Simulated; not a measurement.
# NaS7: from a guess to a relaxed structure, part 2 of 2

Where does this trial cell of NaS7 go when cell and atoms are let free?

DFT PBE, scalar-relativistic, plane waves, PAW.

**4. Full relaxation**

The end of the coarse run is made exact in the group found at a tolerance of 0.06 Å and reduced to its primitive cell.

input.yaml

```yaml
crystal:
  lattice:
    - [0.0, 4.0463776483, 4.0463776483]
    - [4.0463776483, 0.0, 4.0463776483]
    - [4.0463776483, 4.0463776483, 0.0]
  atoms:
    - { symbol: Na, position: [0.5, 0.5, 0.5] }
    - { symbol: S, position: [0.5, 0.0, 0.0] }
    - { symbol: S, position: [0.0, 0.5, 0.5] }
    - { symbol: S, position: [0.0, 0.5, 0.0] }
    - { symbol: S, position: [0.5, 0.0, 0.5] }
    - { symbol: S, position: [0.0, 0.0, 0.5] }
    - { symbol: S, position: [0.5, 0.5, 0.0] }
    - { symbol: S, position: [0.0, 0.0, 0.0] }
basis:
  ecutwfc: 420
kpoints:
  mp_grid: { grid: [8, 8, 8] }
hamiltonian:
  xc: pbe
scf:
  occupations: { method: gaussian, width: 0.1 }
output:
  forces: true
  stress: true
  eigenvalues: true
  write_density: true
  write_potential: true
  elf: true
  volumetric_format: npy
relax:
  adjacent_minimum: "off"
  f_tol: 0.01
  max_steps: 80
  cell: { stress_tol: 0.05 }
```

Command:

```sh
dft run input.yaml --threads 1 --pin off --max-ram 2048MiB --backend cpu --events-out ev --progress --plain --runs-dir out
```

The log of the run:

```text
Warning: RAYON_NUM_THREADS=1 ignored (pool sized by the plan → 1); use --threads N
Engine: dft, aarch64-unknown-linux-gnu
Pseudopotentials: kind: paw
Pseudopotential: Na, paw, valence charge 9, recommended cutoff 420 eV (normal), Na.paw
Pseudopotential: S, paw, valence charge 6, recommended cutoff 420 eV (normal), S.paw
Functional definition: PBE
  parameter kappa = 0.804
  parameter beta = 0.06672455060314922
  exchange = pbe_x(kappa = kappa, mu = beta*pi^2/3)
  correlation = pbe_c(beta = beta)
Crystal: 8 atoms, lattice volume = 132.504 Å³
Basis set: ecut = 420 eV, 2637 PW (Γ), exchange–correlation on 80×80×80 points (8 copies of the dense FFT grid, shifted against one another)
Bands: 34, of which v1, the nominal top of the filled ones, is band 26 counted from 1 (25 counted from 0)
Symmetry: 48 space group operations
Space group: Fm-3m (ITA 225), of the structure as read, at distance tolerance 5.1e-5 Å
k-points: 29 of 512
Non-local potential: Na, projectors of the file, l = 0: 3, l = 1: 2, l = 2: 1
Non-local potential: S, projectors of the file, l = 0: 2, l = 1: 2, l = 2: 2
PAW form: soft (Blöchl's): semilocal exchange-correlation on the pseudo side does not see the compensation charge
PAW one-centre angular grid: Na, 110 points (default); XC on 64 Gauss nodes
PAW one-centre angular grid: S, 110 points (default); XC on 64 Gauss nodes
Initial density: superposition of atomic densities (neutral atoms: chi_scale 0, normalization atom), corrected by the library's trained network
Initial wavefunctions: pseudopotential atomic-orbital guess
Functional: x = pbe(κ = 0.804, μ = 0.2195149727645171), c = pbe(β = 0.06672455060314922)
SCF iter   1: F=—  HF=-7794.255096 eV  |F-HF|=—  |Δ(HF+E_count)|=         —  Δρ=6.21e-3  dr2=9.73e-2  ethr=1.77e-3  ⟨swp⟩=9.8  Hψ=4894  notcnv=0
preconditioner: auto → Kerker (q_TF=auto, 2.327 Å⁻¹)  [metal: Δε(μ)=0.010 eV  Ē_g=8.444 eV  σ=0.100 eV  W_gap=0.05  n_scr=26 (ndim 8)  ℏωp=21.2 eV  f_vac=0.000  D(μ)=7.33/eV (n_scr^D=64)]
SCF iter   2: F=—  HF=-7794.245383 eV  |F-HF|=—  |Δ(HF+E_count)|=   9.71e-3  Δρ=3.30e-3  dr2=3.15e-2  ethr=1.91e-4  ⟨swp⟩=1.0  Hψ=1218  notcnv=0
SCF iter   3: F=—  HF=-7794.241515 eV  |F-HF|=—  |Δ(HF+E_count)|=   3.87e-3  Δρ=4.24e-4  dr2=4.84e-4  ethr=6.17e-5  ⟨swp⟩=1.0  Hψ=943  notcnv=0
SCF iter   4: F=—  HF=-7794.241440 eV  |F-HF|=—  |Δ(HF+E_count)|=   7.48e-5  Δρ=1.67e-4  dr2=4.44e-5  ethr=9.48e-7  ⟨swp⟩=2.5  Hψ=1413  notcnv=0
SCF iter   5: F=—  HF=-7794.241376 eV  |F-HF|=—  |Δ(HF+E_count)|=   6.36e-5  Δρ=5.66e-5  dr2=8.29e-6  ethr=8.72e-8  ⟨swp⟩=2.1  Hψ=1128  notcnv=0
SCF iter   6: F=—  HF=-7794.241375 eV  |F-HF|=—  |Δ(HF+E_count)|=   1.25e-6  Δρ=1.55e-5  dr2=8.48e-7  ethr=1.63e-8  ⟨swp⟩=2.0  Hψ=1669  notcnv=0
SCF iter   7: F=-7794.241375 eV  HF=-7794.241375 eV  |F-HF|=2.57e-8  |Δ(HF+E_count)|=   3.09e-7  Δρ=4.09e-6  dr2=4.52e-8  ethr=1.96e-10  ⟨swp⟩=12.2  Hψ=6407  notcnv=0
SCF 1 converged in 7 iterations: F = -7794.241375 eV  dr2 = 4.52e-8
relax step   1: F+E_penalty+E_count = -7794.24137485 eV  Δ(F+E_penalty+E_count) = +0.000e0 eV  max|allowed force component| = 4.568e-28 eV/Å  Δτ_max = 0.0000 Å  P = +0.642 GPa  Ω = 132.504 Å³  (7 SCF iters, dr2 threshold 1.00e-7 eV, accepted)
Crystal: 8 atoms, lattice volume = 133.984 Å³
Basis set: ecut = 420 eV, 2685 PW (Γ), exchange–correlation on 80×80×80 points (8 copies of the dense FFT grid, shifted against one another)
Initial density: handed on by an earlier stage of this run
Initial wavefunctions: those handed on with the density
iter 1 solved again at ethr=1.51e-6 eV; its pass at ethr=3.10e-3 eV (dr2=7.69e-4 eV) is discarded
SCF iter   1: F=—  HF=-7794.244015 eV  |F-HF|=—  |Δ(HF+E_count)|=         —  Δρ=4.91e-4  dr2=7.66e-4  ethr=1.51e-6  ⟨swp⟩=2.0  Hψ=4867  notcnv=0
preconditioner: auto → Kerker (q_TF=auto, 2.323 Å⁻¹)  [metal: Δε(μ)=0.008 eV  Ē_g=8.393 eV  σ=0.100 eV  W_gap=0.04  n_scr=26 (ndim 8)  ℏωp=21.0 eV  f_vac=0.000  D(μ)=7.55/eV (n_scr^D=64)]
SCF iter   2: F=—  HF=-7794.243825 eV  |F-HF|=—  |Δ(HF+E_count)|=   1.90e-4  Δρ=2.65e-4  dr2=2.90e-4  ethr=1.50e-6  ⟨swp⟩=1.0  Hψ=986  notcnv=0
SCF iter   3: F=—  HF=-7794.243750 eV  |F-HF|=—  |Δ(HF+E_count)|=   7.56e-5  Δρ=8.34e-5  dr2=2.35e-5  ethr=5.70e-7  ⟨swp⟩=1.0  Hψ=1007  notcnv=0
SCF iter   4: F=—  HF=-7794.243741 eV  |F-HF|=—  |Δ(HF+E_count)|=   8.18e-6  Δρ=4.03e-5  dr2=3.24e-6  ethr=4.60e-8  ⟨swp⟩=2.4  Hψ=1573  notcnv=0
iter 5 did not close the SCF: its close was put off for the readings that it lacked (scf_convergence_deferred on its scf_iter line)
SCF iter   5: F=-7794.243740 eV  HF=-7794.243740 eV  |F-HF|=4.64e-8  |Δ(HF+E_count)|=   1.21e-6  Δρ=1.04e-5  dr2=2.17e-7  ethr=6.36e-9  ⟨swp⟩=2.2  Hψ=1580  notcnv=0
SCF iter   6: F=-7794.243740 eV  HF=-7794.243740 eV  |F-HF|=3.92e-10  |Δ(HF+E_count)|=   2.48e-8  Δρ=1.59e-6  dr2=3.41e-9  ethr=4.26e-10  ⟨swp⟩=5.8  Hψ=5796  notcnv=0
SCF 2 converged in 6 iterations: F = -7794.243740 eV  dr2 = 3.41e-9
relax step   2: F+E_penalty+E_count = -7794.24374014 eV  Δ(F+E_penalty+E_count) = -2.365e-3 eV  max|allowed force component| = 2.138e-28 eV/Å  Δτ_max = 0.0000 Å  P = -0.108 GPa  Ω = 133.984 Å³  energy of the carried Pulay correction = -6.419e-5 eV  (6 SCF iters, dr2 threshold 8.00e-7 eV, accepted)
Crystal: 8 atoms, lattice volume = 133.768 Å³
iter 1 solved again at ethr=3.13e-8 eV; its pass at ethr=3.10e-3 eV (dr2=1.60e-5 eV) is discarded
SCF iter   1: F=—  HF=-7794.243895 eV  |F-HF|=—  |Δ(HF+E_count)|=         —  Δρ=7.03e-5  dr2=1.58e-5  ethr=3.13e-8  ⟨swp⟩=2.0  Hψ=4863  notcnv=0
preconditioner: auto → Kerker (q_TF=auto, 2.323 Å⁻¹)  [metal: Δε(μ)=0.005 eV  Ē_g=8.399 eV  σ=0.100 eV  W_gap=0.03  n_scr=26 (ndim 8)  ℏωp=21.1 eV  f_vac=0.000  D(μ)=7.54/eV (n_scr^D=64)]
SCF iter   2: F=—  HF=-7794.243825 eV  |F-HF|=—  |Δ(HF+E_count)|=   6.92e-5  Δρ=3.82e-5  dr2=6.09e-6  ethr=3.10e-8  ⟨swp⟩=1.0  Hψ=986  notcnv=0
SCF iter   3: F=—  HF=-7794.243824 eV  |F-HF|=—  |Δ(HF+E_count)|=   1.59e-6  Δρ=1.22e-5  dr2=4.73e-7  ethr=1.19e-8  ⟨swp⟩=1.3  Hψ=1165  notcnv=0
SCF iter   4: F=—  HF=-7794.243824 eV  |F-HF|=—  |Δ(HF+E_count)|=   1.64e-7  Δρ=5.53e-6  dr2=6.21e-8  ethr=9.27e-10  ⟨swp⟩=2.4  Hψ=1561  notcnv=0
iter 5 did not close the SCF: its close was put off for the readings that it lacked (scf_convergence_deferred on its scf_iter line)
SCF iter   5: F=-7794.243824 eV  HF=-7794.243824 eV  |F-HF|=1.13e-9  |Δ(HF+E_count)|=   2.31e-8  Δρ=1.55e-6  dr2=4.92e-9  ethr=1.22e-10  ⟨swp⟩=2.2  Hψ=1571  notcnv=0
SCF iter   6: F=-7794.243824 eV  HF=-7794.243824 eV  |F-HF|=2.18e-11  |Δ(HF+E_count)|=  5.02e-10  Δρ=2.54e-7  dr2=6.80e-11  ethr=9.65e-12  ⟨swp⟩=4.7  Hψ=4998  notcnv=0
SCF 3 converged in 6 iterations: F = -7794.243824 eV  dr2 = 6.80e-11
relax step   3: F+E_penalty+E_count = -7794.24382359 eV  Δ(F+E_penalty+E_count) = -8.345e-5 eV  max|allowed force component| = 2.680e-28 eV/Å  Δτ_max = 0.0000 Å  P = -0.002 GPa  Ω = 133.768 Å³  energy of the carried Pulay correction = -5.488e-5 eV  (6 SCF iters, accepted)
Initial wavefunctions: pseudopotential atomic-orbital guess (no wavefunctions were taken with the density)
iter 1 solved again at ethr=2.63e-8 eV; its pass at ethr=3.10e-3 eV (dr2=1.34e-5 eV) is discarded
SCF iter   1: F=—  HF=-7794.243904 eV  |F-HF|=—  |Δ(HF+E_count)|=         —  Δρ=5.56e-5  dr2=8.73e-8  ethr=2.63e-8  ⟨swp⟩=3.1  Hψ=7617  notcnv=0
preconditioner: auto → Kerker (q_TF=auto, 2.323 Å⁻¹)  [metal: Δε(μ)=0.006 eV  Ē_g=8.399 eV  σ=0.100 eV  W_gap=0.03  n_scr=26 (ndim 8)  ℏωp=21.1 eV  f_vac=0.000  D(μ)=7.54/eV (n_scr^D=64)]
SCF iter   2: F=—  HF=-7794.243862 eV  |F-HF|=—  |Δ(HF+E_count)|=   4.19e-5  Δρ=2.81e-5  dr2=2.22e-8  ethr=1.71e-10  ⟨swp⟩=2.0  Hψ=1705  notcnv=0
SCF iter   3: F=—  HF=-7794.243870 eV  |F-HF|=—  |Δ(HF+E_count)|=   8.05e-6  Δρ=8.33e-7  dr2=1.73e-10  ethr=4.35e-11  ⟨swp⟩=2.0  Hψ=1704  notcnv=0
iter 4 did not close the SCF: its close was put off for the readings that it lacked (scf_convergence_deferred on its scf_iter line)
SCF iter   4: F=-7794.243870 eV  HF=-7794.243870 eV  |F-HF|=3.64e-12  |Δ(HF+E_count)|=   3.54e-9  Δρ=1.66e-7  dr2=2.51e-11  ethr=1.00e-12  ⟨swp⟩=2.0  Hψ=1102  notcnv=0
iter 5 did not close the SCF: its close was put off for the readings that it lacked (scf_convergence_deferred on its scf_iter line)
SCF iter   5: F=-7794.243870 eV  HF=-7794.243870 eV  |F-HF|=3.64e-12  |Δ(HF+E_count)|=  1.09e-11  Δρ=3.62e-8  dr2=5.56e-12  ethr=1.00e-12  ⟨swp⟩=1.0  Hψ=986  notcnv=0
iter 6 did not close the SCF: its close was put off for the readings that it lacked (scf_convergence_deferred on its scf_iter line)
SCF iter   6: F=-7794.243870 eV  HF=-7794.243870 eV  |F-HF|=1.82e-12  |Δ(HF+E_count)|=  3.64e-12  Δρ=3.72e-8  dr2=1.43e-12  ethr=1.00e-12  ⟨swp⟩=1.0  Hψ=986  notcnv=0
iter 7 did not close the SCF: its close was put off for the readings that it lacked (scf_convergence_deferred on its scf_iter line)
SCF iter   7: F=-7794.243870 eV  HF=-7794.243870 eV  |F-HF|=5.46e-12  |Δ(HF+E_count)|=  5.46e-12  Δρ=1.35e-8  dr2=1.52e-13  ethr=1.00e-12  ⟨swp⟩=1.0  Hψ=986  notcnv=0
SCF iter   8: F=-7794.243870 eV  HF=-7794.243870 eV  |F-HF|=9.09e-13  |Δ(HF+E_count)|=  4.55e-12  Δρ=2.04e-9  dr2=4.45e-15  ethr=1.00e-12  ⟨swp⟩=3.0  Hψ=3173  notcnv=0
SCF 4 converged in 8 iterations: F = -7794.243870 eV  dr2 = 4.45e-15
relax step   4: F+E_penalty+E_count = -7794.24387003 eV  Δ(F+E_penalty+E_count) = -4.644e-5 eV  max|allowed force component| = 3.006e-28 eV/Å  Δτ_max = 0.0000 Å  P = -0.001 GPa  Ω = 133.768 Å³  stress off target by 1.26e-3 GPa  SCF on the basis re-selected at this cell (its energy is not comparable with the rows above)  (8 SCF iters)
basis re-selected at this cell: Δ(F+E_penalty+E_count) = -4.644e-5 eV, ΔP = +0.000 GPa vs the last step (what re-selecting the basis moved, of the pressure what is left beyond the Pulay correction that the steps carried, after the strain that the cell walked since its last selection, with what the two solves' SCF thresholds leave and, on support functions, any second-order correction that the steps lacked; it is no measure of the basis error at this ecutwfc). This SCF's stress stands 1.26e-3 GPa from its target on what of the cell is left free (relax.cell.stress_tol is 5.00e-2 GPa) and its largest allowed force component is 3.01e-28 eV/Å (relax.f_tol is 1.00e-2 eV/Å): within both
SCF converged after 8 iterations
Free energy (F): -7794.243870 eV
Harris-Foulkes:  -7794.243870 eV  (|F-HF|=9.09e-13)
Internal energy: -7794.206181 eV  (E = F + TS)
E sigma→0 (E₀):  -7794.225026 eV
Entropy (-TS):   -0.037689 eV (-4.711 meV/atom)
Fermi energy:    7.762002 eV
--- Per-component energies (eV) ---
  E_band       = -106.534064
  E_kinetic    = 847.456663
  E_local      = -1685.055273  (includes V_loc(G=0)·N_el)
  E_nonlocal   = 320.984519
  E_hartree    = 567.199574
  E_xc         = -709.778813
  E_vxc        = -650.767666  (∫ρ·V_xc dr)
  E_paw        = -4463.592123  (= ΣΔE_a)
  E_vpaw       = -73.551469  (= ΣTr[D̂ρ^β])
  E_aug_tail   = 0.000017  (compensation charges beyond the density's cutoff)
  E_ewald      = -2671.420744
  E_smearing   = -0.037689  (= −TS)
  E_closure    = -0.000000  (closes the sum)
  Σ components = -7794.243870   (vs F -7794.243870, Δ=0.00e0)
--- Forces (eV/Å), atoms counted from 1 ---
  atom   1  Na     0.00000000    -0.00000000     0.00000000
  atom   2  S      0.00000000     0.00000000    -0.00000000
  atom   3  S      0.00000000    -0.00000000     0.00000000
  atom   4  S      0.00000000     0.00000000    -0.00000000
  atom   5  S      0.00000000     0.00000000    -0.00000000
  atom   6  S      0.00000000    -0.00000000    -0.00000000
  atom   7  S      0.00000000    -0.00000000    -0.00000000
  atom   8  S     -0.00000000     0.00000000     0.00000000
  max |Σ_I F_I| component: 4.22e-28 eV/Å
--- Stress (GPa, compression-positive) ---
       -0.001258       0.000000       0.000000
        0.000000      -0.001258       0.000000
        0.000000       0.000000      -0.001258
  P = ⅓ Tr σ = -0.0013 GPa (-0.013 kbar)
--- Band table (eV; the first three rows and the last of 29) ---
  k-point 0: bands = ["-43.3562", "-15.2949", "-15.2949", "-15.2949", "-8.0385", "-4.6353", "-4.6353", "-4.6353", "-3.8270", "-3.1508", "-3.1508", "0.7756", "1.1892", "1.1892", "1.1892", "2.6662", "2.6662", "2.6662", "7.0101", "7.0101", "7.0101", "7.8371", "7.8371", "7.8371", "9.4751", "9.4751", "9.5329", "9.5329", "9.5329", "10.3861", "10.3861", "10.3861", "10.5874", "13.6485"]
  k-point 1: bands = ["-43.3562", "-15.2954", "-15.2950", "-15.2950", "-7.9561", "-4.8444", "-4.6032", "-4.6032", "-3.8972", "-3.2523", "-3.2523", "0.9576", "1.3347", "1.3347", "1.5332", "2.6360", "2.8498", "2.8498", "6.7318", "6.7318", "7.0795", "7.4307", "7.7993", "7.7993", "9.1176", "9.1176", "9.3902", "9.4710", "9.4710", "9.9138", "10.3184", "10.3184", "10.8280", "13.8779"]
  k-point 2: bands = ["-43.3562", "-15.2965", "-15.2952", "-15.2952", "-7.7133", "-5.3878", "-4.5054", "-4.5054", "-4.0029", "-3.5047", "-3.5047", "1.3463", "1.7207", "1.7207", "2.3574", "2.7189", "3.3460", "3.3460", "6.0305", "6.0305", "6.5432", "7.2842", "7.8232", "7.8232", "8.1991", "8.1991", "8.7297", "9.0189", "9.3664", "9.3664", "10.1762", "10.1762", "11.5099", "14.2562"]
  k-point 28: bands = ["-43.3562", "-15.2972", "-15.2972", "-15.2963", "-6.1546", "-6.1089", "-6.1089", "-5.1395", "-3.6577", "-3.6577", "-3.5830", "2.5731", "3.2585", "3.2585", "4.0119", "4.0875", "4.1369", "4.4160", "4.6575", "4.6575", "6.0128", "6.0128", "6.0581", "7.2131", "7.3133", "7.3133", "7.3141", "7.5078", "8.0571", "8.8399", "8.8399", "9.1261", "15.0608", "15.0608"]
--- Relaxed structure (3 steps of the walk, 3 accepted, 1 SCFs on fresh bases) ---
  F+E_penalty+E_count = -7794.24387003 eV   max|allowed force component| = 3.006e-28 eV/Å   (the final SCF, on the basis selected at the relaxed cell)
  cell:  # Å, volume = 133.7684 Å³
    - [-2.5476860164477946e-34, 4.0592066319604045, 4.0592066319604045]
    - [4.0592066319604045, -3.879250035981838e-34, 4.0592066319604045]
    - [4.0592066319604045, 4.0592066319604045, -4.388787239271397e-34]
  atoms:
    - { symbol: Na, position: [0.49999999999999994, 0.49999999999999994, 0.49999999999999994] }
    - { symbol: S, position: [0.49999999999999994, 0.0, 0.0] }
    - { symbol: S, position: [0.0, 0.49999999999999994, 0.4999999999999999] }
    - { symbol: S, position: [0.0, 0.49999999999999994, 0.0] }
    - { symbol: S, position: [0.49999999999999994, 0.0, 0.4999999999999999] }
    - { symbol: S, position: [-3.231635700311526e-36, -3.231635700311526e-36, 0.49999999999999994] }
    - { symbol: S, position: [0.49999999999999994, 0.49999999999999994, 0.0] }
    - { symbol: S, position: [-4.472078076233448e-34, 3.044186184929408e-34, 3.381327325931356e-34] }
```

Wall time 34 s (1 thread of Arm Neoverse V1, shared host); peak memory 0.42 GiB.

The steps of the relaxation:

| step | E - E(step 1) (eV/cell) | largest force component (eV/Å) | pressure (GPa) | volume (Å³) |
| --- | --- | --- | --- | --- |
| 1 | 0.0000 | 0.0000 | 0.64 | 132.50 |
| 2 | -0.0024 | 0.0000 | -0.11 | 133.98 |
| 3 | -0.0024 | 0.0000 | 0.00 | 133.77 |
| 4 | -0.0025 | 0.0000 | 0.00 | 133.77 |

Step 1 is the start. Step 4 repeats the geometry before it on a plane-wave basis chosen anew for that cell, so its energy need not be comparable with the rows above.

Lengths and angles in the start's conventional setting:

|  | before | after | change |
| --- | --- | --- | --- |
| a (Å) | 8.093 | 8.118 | +0.3 % |
| b (Å) | 8.093 | 8.118 | +0.3 % |
| c (Å) | 8.093 | 8.118 | +0.3 % |
| volume (Å³/atom) | 16.56 | 16.72 | +1.0 % |
| shortest distance (Å) | 2.861 | 2.870 | +0.3 % |
| space group (0.01 Å) | Fm-3m | Fm-3m | same |

The run keeps the 48 symmetry operations of the start, so it could not have lowered the symmetry.

The maps below are laid out on this run's own conventional cell (a, b, c = 8.118, 8.118, 8.118 Å).

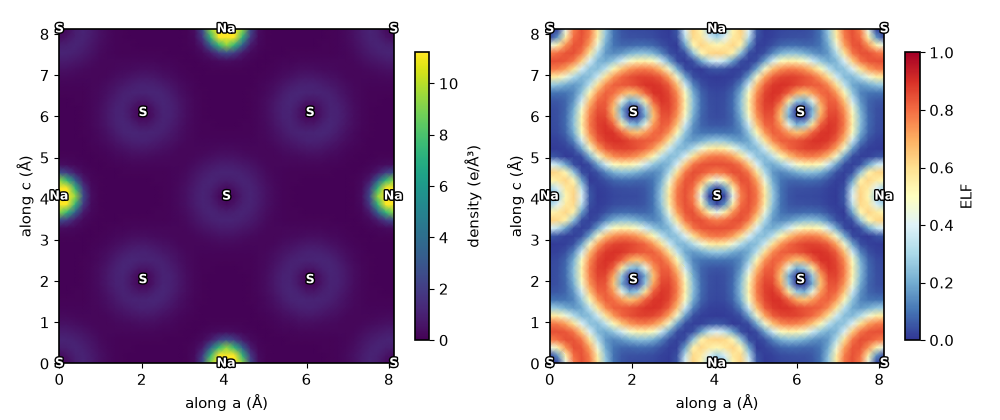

Density (left) and ELF (right) in a lattice plane of the grid's cell (edges 8.12 and 8.12 Å, at 0.000 of the third edge), which holds Na and S. Only atoms in the plane are labelled; the density scale stops at 11.20 e/Å³. Both are smooth fields of the valence electrons: close to the nuclei they are not physical.

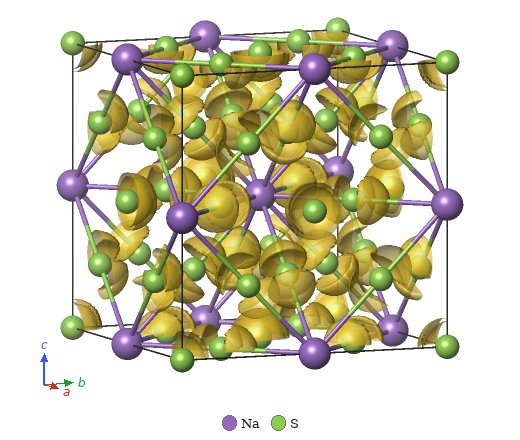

Surface of ELF = 0.84, drawn in one cell.

The highest ELF values outside the cores: 0.90 in the shell around S, 0.8 Å from S.

**5. Variant: occupations.method tetrahedron, dr2_threshold 1.0e-09, spin_polarized true, width left out**

input.yaml

```yaml
crystal:
  lattice:
    - [0.0, 4.059206632, 4.059206632]
    - [4.059206632, 0.0, 4.059206632]
    - [4.059206632, 4.059206632, 0.0]
  atoms:
    - { symbol: Na, position: [0.5, 0.5, 0.5] }
    - { symbol: S, position: [0.5, 0.0, 0.0] }
    - { symbol: S, position: [0.0, 0.5, 0.5] }
    - { symbol: S, position: [0.0, 0.5, 0.0] }
    - { symbol: S, position: [0.5, 0.0, 0.5] }
    - { symbol: S, position: [0.0, 0.0, 0.5] }
    - { symbol: S, position: [0.5, 0.5, 0.0] }
    - { symbol: S, position: [0.0, 0.0, 0.0] }
basis:
  ecutwfc: 420
kpoints:
  mp_grid: { grid: [8, 8, 8] }
hamiltonian:
  xc: pbe
scf:
  occupations: { method: tetrahedron }
  convergence: { dr2_threshold: 1.0e-09 }
output:
  forces: true
  eigenvalues: true
  stress: true
magnetization:
  spin_polarized: true
```

Command:

```sh
dft run input.yaml --threads 1 --pin off --max-ram 2048MiB --backend cpu --events-out ev --progress --plain --runs-dir out
```

The log of the run, shortened:

```text
Warning: output.forces, output.stress, relax.cell or npt_langevin: where a Kohn–Sham band that disperses or a degenerate level is filled in part under the method tetrahedron, the forces or the stress that this run publishes need not agree with its energy (scf.occupations.method in the [...]
Warning: output.stress: scf.convergence.dr2_threshold = 1e-9 eV is looser than the 8e-10 eV advised for a printed stress (1e-10 eV for each atom of the cell: 8). What an SCF threshold leaves in a stress goes as its square root, and in the free energy as the threshold itself, and one [...]
Warning: RAYON_NUM_THREADS=1 ignored (pool sized by the plan → 1); use --threads N
[...]
[... 4 set-up lines as earlier in the session ...]
[...]
Crystal: 8 atoms, lattice volume = 133.768 Å³
Basis set: ecut = 420 eV, 2685 PW (Γ), exchange–correlation on 80×80×80 points (8 copies of the dense FFT grid, shifted against one another)
[...]
SCF converged after 16 iterations
Magnetization: 0.0000 μB (25.5000 up, 25.5000 down)
Absolute magnetization: 0.0000 μB (∫|ρ↑−ρ↓|)
Spin contamination: 0.0000 ħ² per cell (⟨S²⟩ above its minimum at these occupations)
Per-site moments (μB) at R_I (Å): [(0.0, 1.1839956709864006), (0.0, 1.1839956709864006), (0.0, 1.1839956709864006), (0.0, 1.1839956709864006), (0.0, 1.1839956709864006), (0.0, 1.1839956709864006), (0.0, 1.1839956709864006), (0.0, 1.1839956709864006)]
Free energy (F): -7794.220425 eV
[...]
E sigma→0 (E₀):  -7794.220425 eV
Entropy (-TS):   -0.000205 eV (-0.026 meV/atom)
Fermi energy:    7.756084 eV
[...]
--- Forces (eV/Å), atoms counted from 1 ---
  atom   1  Na     0.00000000    -0.00000000    -0.00000000
  atom   2  S      0.00000000    -0.00000000    -0.00000000
  atom   3  S      0.00000000    -0.00000000    -0.00000000
  atom   4  S      0.00000000    -0.00000000     0.00000000
  atom   5  S      0.00000000    -0.00000000    -0.00000000
  atom   6  S      0.00000000    -0.00000000    -0.00000000
  atom   7  S      0.00000000    -0.00000000    -0.00000000
  atom   8  S     -0.00000000     0.00000000    -0.00000000
[...]
--- Stress (GPa, compression-positive) ---
        0.009575      -0.000000      -0.000000
       -0.000000       0.009575      -0.000000
        0.000000       0.000000       0.009575
  P = ⅓ Tr σ = 0.0096 GPa (0.096 kbar)
--- Band table (eV; the first three rows and the last of 58) ---
[...]
```

It took 19 s on 1 thread of Arm Neoverse V1, shared host; peak memory 0.49 GiB.

| run | ending | energy change | pressure (GPa) | gap (eV) | force (eV/Å) | cycles | time |
| --- | --- | --- | --- | --- | --- | --- | --- |
| step 4 | converged | 0 | 0.0 | 0.00 | 0.00 | - | 34 s |
| variant | converged | +0.6 meV/atom (σ→0) | 0.0 | 0.00 | 0.00 | 16 | 19 s |

Changing the smearing, convergence setting and spin polarisation moves the energy by +0.6 meV/atom (σ→0 values).

**6. Outcome**

What follows sums up all 2 parts. Changes of volume or cell count from the first structure of part 1.

| quantity | value |
| --- | --- |
| symmetry at the end (tolerance 0.05 Å) | space group Fm-3m (No. 225) |
| conventional cell | a = 8.118 Å, b = 8.118 Å, c = 8.118 Å, α = 90.00°, β = 90.00°, γ = 90.00° |
| volume | 16.72 Å³/atom |
| energy over the elements | +0.83 eV/atom |
| gap on the mesh | none (metal) |

In words: The space group Fm-3m (No. 225) is kept, and the volume per atom shrinks by 25.8 % from the first guess. The formation energy is positive, so the separate elements lie lower. No finished test with a distortion of lower symmetry is shown, so the end may be a saddle point. Spin polarisation is off in the runs that give these values; a magnetic solution could lie lower.
